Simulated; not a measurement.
# Settings and their price: GaN(111) slab, H on both faces (54 atoms)

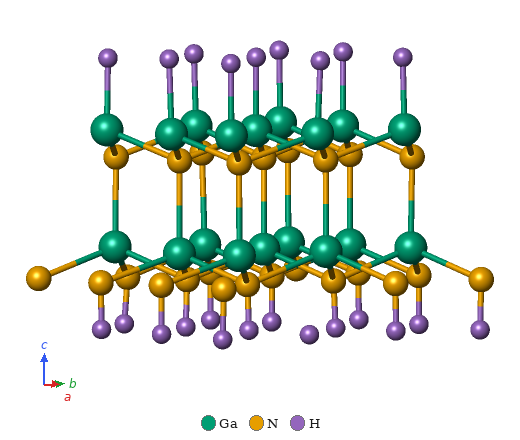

The cell (gallium teal, nitrogen orange, hydrogen purple). Bonds to atoms that aren't drawn are left out. Some periodic images of atoms are drawn too.

The cell holds 54 atoms: 18 Ga, 18 N and 18 H. Its edges and angles: a = 9.546 Å, b = 9.546 Å, c = 17.828 Å, α = 90.0°, β = 90.0°, γ = 120.0°. It derives from GaN (zinc-blende). Zinc-blende GaN (a = 4.5 Å), (111) slab of 4 atomic planes, 3 x 3 surface cells, H on the broken bonds of both faces, 12 Å of vacuum; displaced by a Gaussian of 0.02 Å. Regions: slab, 36 atoms (18 Ga and 18 N); hydrogen, 18 atoms (18 H). Vacuum lies along c.

Geometry: as built.

Reference run: Kohn-Sham DFT, PBE, PAW (set soft_2), plane waves, cutoff 420 eV, k-mesh 2×2×1, fermi-dirac smearing of 0.05 eV.

| Property | Result |
| --- | --- |
| r.m.s. force component | 0.9735 eV/Å |
| gap (highest filled to lowest empty level) | 1.477 eV |
| SCF cycles | 9 |
| time | 34 s on 4 threads of AMD EPYC 9R14 (Zen 4), shared host |

Q: Estimate how much each variant changes the results, and its time and memory.
- functional LDA
- k-mesh 3×3×1
- isolated slab (cell lengthened by the program)
- cutoff 250 eV
- support functions low
- Γ point alone
- spin polarised
- r2SCAN+rVV10 (500 eV)

Each row is set against the plane-wave reference (Kohn-Sham DFT, PBE, PAW (set soft_2), plane waves; r.m.s. force component 0.973 eV/Å). Energies are set beside the reference only for runs with its functional, potentials and electron count. Times are for 4 threads of AMD EPYC 9R14 (Zen 4), shared host. The reference's time includes the DOS and grids, which some other runs skip.

| run | Δ force, r.m.s. (meV/Å) | share of r.m.s. force (%) | Δ energy (meV/atom) | Δ gap (eV) | cycles | time | host memory (GiB) |
| --- | --- | --- | --- | --- | --- | --- | --- |
| reference | - | - | - | - | 9 | 34 s | 5.6 |
| functional LDA | 182 | 18.6 | - | -0.0865 | 10 | 33 s | 5.5 |
| k-mesh 3×3×1 | 1.92 | 0.197 | -0.493 | -0.0056 | 9 | 54 s | 5.7 |
| isolated slab (cell lengthened by the program) | 67.6 | 6.95 | 12.0 | -0.637 | 10 | 83 s | 6.6 |
| cutoff 250 eV | 167 | 17.1 | 785 | -0.119 | 10 | 13 s | 2.8 |
| support functions low | 4.39 | 0.451 | -3.78 | 0.002 | 11 | 54 s | 2.7 |
| Γ point alone | 44.4 | 4.56 | 43.4 | 0.0111 | 9 | 7.1 s | 1.4 |
| spin polarised § | 0.015 | 0.0016 | 0 | 1.0e-4 | 14 | 48 s | 6.1 |
| r2SCAN+rVV10 (500 eV) | 93.7 | 9.62 | - | 0.406 | 9 | 2 min | 6.5 |

§ No starting moments were typed, so this run doesn't test for magnetism.

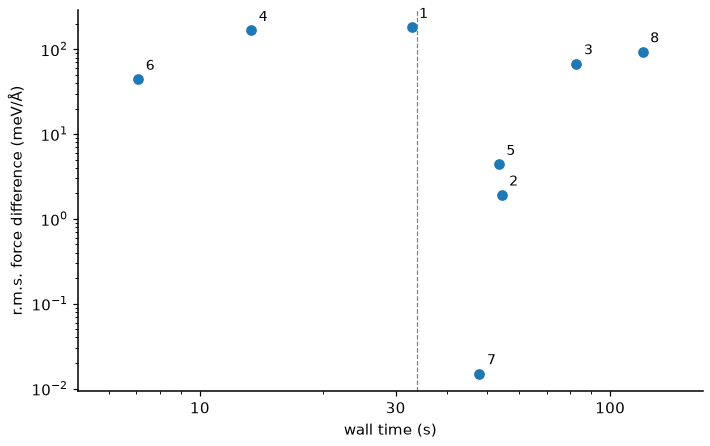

Force difference from the reference against wall time; the dashed line marks the reference's time. Points: 1 functional LDA; 2 k-mesh 3×3×1; 3 isolated slab (cell lengthened by the program); 4 cutoff 250 eV; 5 support functions low; 6 Γ point alone; 7 spin polarised; 8 r2SCAN+rVV10 (500 eV).

Among the changes of functional, dispersion, potentials or spin set against this reference that can be judged, functional LDA moves the forces most, by 182 meV/Å r.m.s. (19 %). Left aside, for changing more than the model or being in doubt: spin polarised (0.015 meV/Å). Among numerical settings the force difference runs from 1.9 meV/Å (k-mesh 3×3×1) to 167 meV/Å (cutoff 250 eV). At 54 atoms the run with support functions low takes roughly 1.6 times the time of plane waves (whose run also made extra analyses, so the like-for-like ratio is larger), in 11 SCF cycles against 9. Differences between support functions and plane waves include what basis error the plane-wave run still has. The slab bears a dipole and has periodic images along its normal, so a spurious field crosses the vacuum.

[Hosts, paths, dates, database ids (printed as entryN), source tags and the programs' standing remarks are cut or masked in the printed files.]
